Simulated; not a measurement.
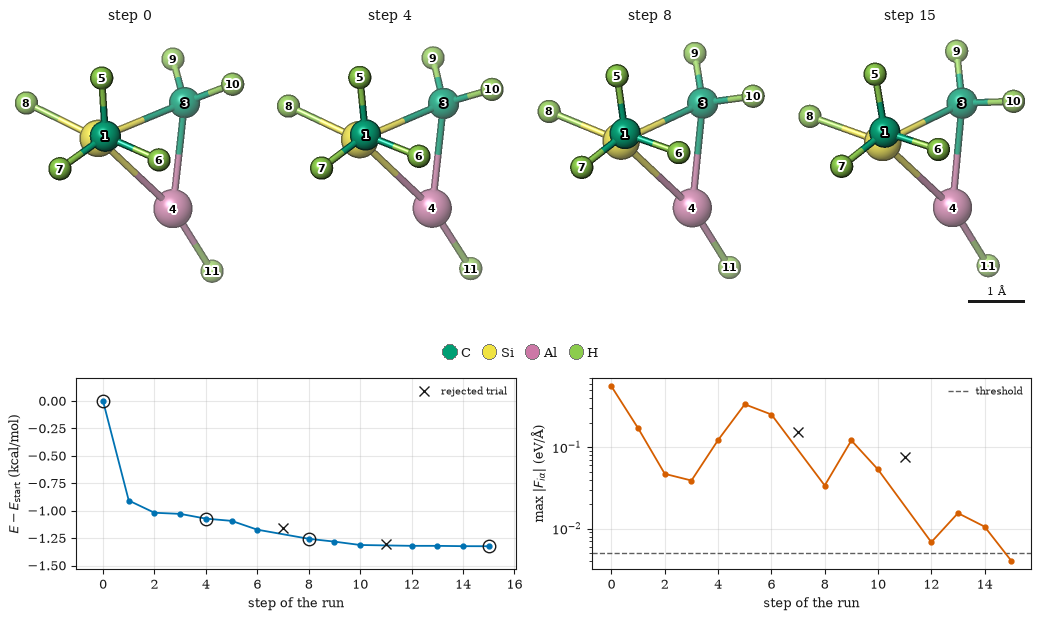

Frames of a relaxation of C$_{2}$H$_{7}$AlSi, marked on the history of the run. Style: ball-and-stick. Shown from a free direction.

The start comes from PBE-D4/def2-SVP.

These are results of RKS PBE0-D4/def2-TZVP, not measurements. (force threshold 0.005 eV/Å; at most 150 steps)

**What happens along the run?**

An H atom moves most after the best rigid fit: 0.31 Å. By element the largest moves are H 0.31 Å, Si 0.12 Å, C 0.08 Å, Al 0.06 Å. Near-neighbour distances that change, for instance: C–Si 1.949 → 1.911 Å, Al–Si 2.356 → 2.329 Å, C–Si 1.897 → 1.875 Å, Al–C 1.978 → 1.957 Å. Bond angles that change, for instance: Al–C–H 120.3° → 104.3°, Al–C–H 119.5° → 133.1°, C–Si–Al 126.3° → 135.3°. After 13 accepted moves (15 points after the start) the energy has fallen by 1.32 kcal/mol. The largest force component goes from 0.56 to 0.004 eV/Å. The line search rejected the trial steps at points 7, 11 of the run, counted from 0. Cost: 51 s on 2 threads of AMD EPYC 9B14, with other jobs on the host. From step 0 to 4: an H atom moves most (0.09 Å), energy −1.07 kcal/mol. From step 4 to 8: an H atom moves most (0.13 Å), energy −0.18 kcal/mol. From step 8 to 15: an H atom moves most (0.09 Å), energy −0.07 kcal/mol.
